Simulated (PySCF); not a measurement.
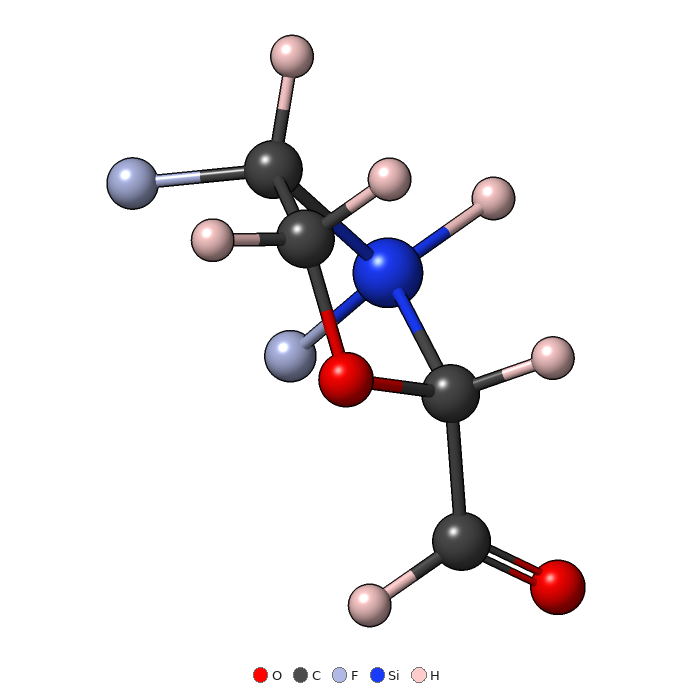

Simulated data, not a measurement (program: PySCF).

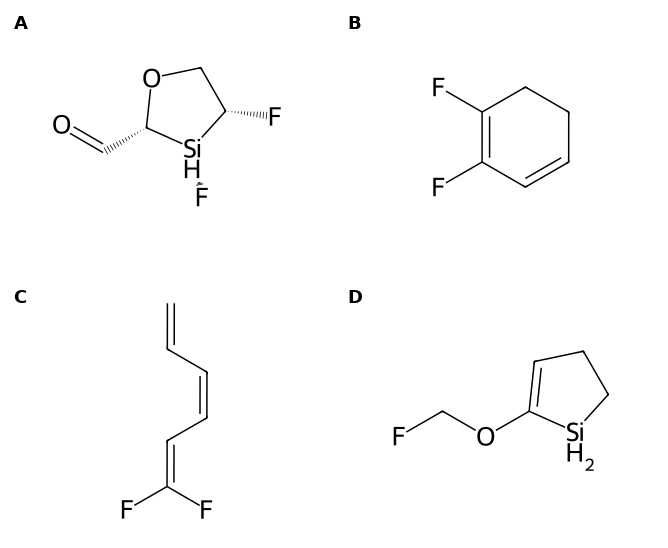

Question: The first picture shows one of the molecules drawn in the second. Which?

Answer: A, `O=C[C@@H]1OC[C@H](F)[Si@@H]1F`.

Timing: 4 timed runs behind this (inputs of 14 to 17 atoms) needed 80 s to 2.3 min of wall time each, on one thread of Arm Neoverse N1. The hosts were shared, so the times are rough.
